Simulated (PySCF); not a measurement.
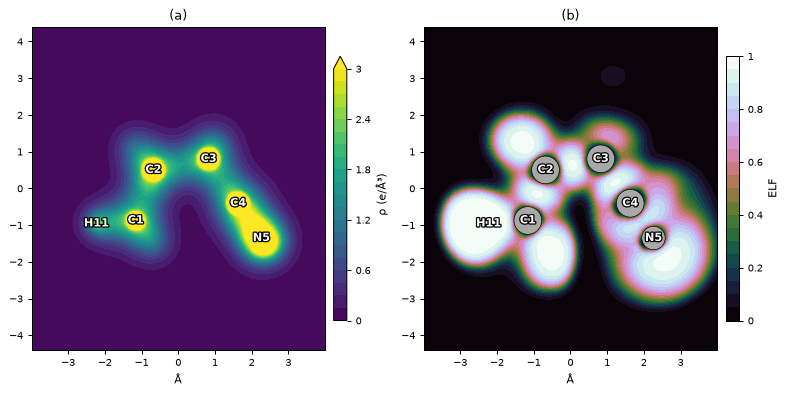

Figure 1: C₆H₁₀NS (charge +1). (a) total electron density; (b) ELF on the plane of atoms C2, C3 and C4. Grey discs cover the atomic cores in the ELF map.

Geometry: GFN2-xTB.

The calculation used PBE0/pcSseg-1, SCF density, gas phase, non-relativistic in PySCF.

```xyz
18

C    -1.0955    1.8663    0.0985
C    -0.4878    0.8125   -0.7299
C    -1.1128   -0.5863   -0.7843
C    -2.1734   -0.7521    0.1932
N    -2.9873   -0.8952    0.9779
C     0.0716   -1.5201   -0.4551
S     1.1057   -0.1044    0.0836
C     2.7344   -0.3275    0.9426
H    -2.0189    2.1806   -0.4004
H    -1.3661    1.5169    1.0934
H    -0.4559    2.7441    0.1663
H    -0.0899    1.1613   -1.6811
H    -1.5227   -0.7830   -1.7821
H     0.4998   -2.0210   -1.3212
H    -0.1318   -2.2370    0.3386
H     3.3747   -0.8935    0.2731
H     3.1185    0.6746    1.1060
H     2.5373   -0.8362    1.8811
```

**Describe what can be read from this map.**

Atoms in the plane: C, N and H.
C–N (1.14 Å): ρ at the midpoint is about 3.6 e/Å³; the ELF peaks at about 0.85 between the atoms (a short, multiple covalent bond).
C–C (1.45 Å): ρ is about 1.8 e/Å³ halfway; the ELF peaks at about 0.95 between the atoms (a covalent bond).
C–H (1.09 Å): ρ is about 2 e/Å³ halfway; the ELF climbs to about 1 towards the hydrogen, as it does in any bond to H; an ordinary covalent bond to hydrogen.
C–C (1.53 Å): ρ at the midpoint is about 1.7 e/Å³; the ELF peaks at about 0.95 between the atoms: a shared electron pair.
The ELF also peaks beside N5, away from the bonds: lone-pair regions.

Cost: the PBE0/pcSseg-1 NMR shielding run behind this (18 atoms in its input) took 32 s (wall time) on one thread of Arm Neoverse V2, with a peak memory of 0.92 GiB. The host was shared with other jobs.
